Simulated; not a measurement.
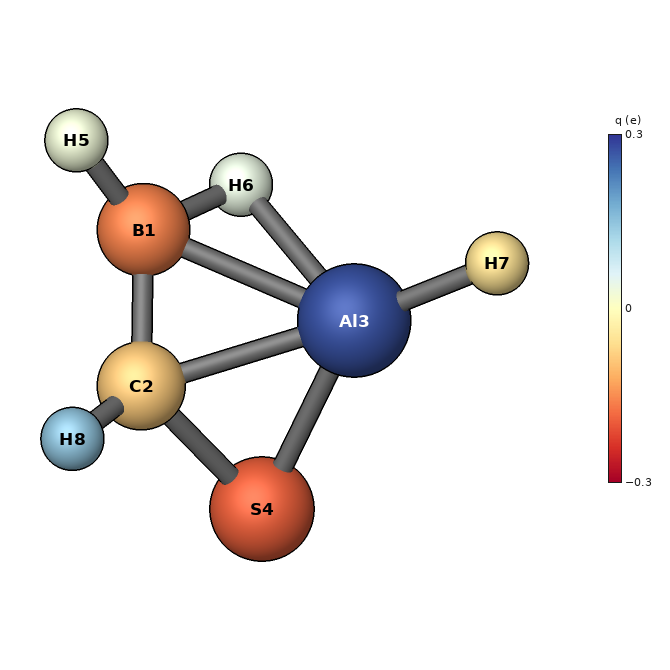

Atoms are coloured by their Mulliken charges. Computed geometry: PBE0-D4/def2-TZVP optimisation. No frequency run is at hand to confirm it as a minimum. Properties computed with RKS PBE0-D4/def2-TZVP.

Give the Mulliken charges atom by atom.

```csv
atom,value (e)
B1,−0.16
C2,−0.08
Al3,0.27
S4,−0.19
H5,0.03
H6,0.04
H7,−0.05
H8,0.15
```

Mulliken values depend strongly on the basis set and can even reverse the polarity of a bond.

The PBE0-D4/def2-TZVP run behind this (8 atoms in its input) needed 20 s on 2 threads of Arm Neoverse V2. The host was shared with other jobs. The program was a development build.
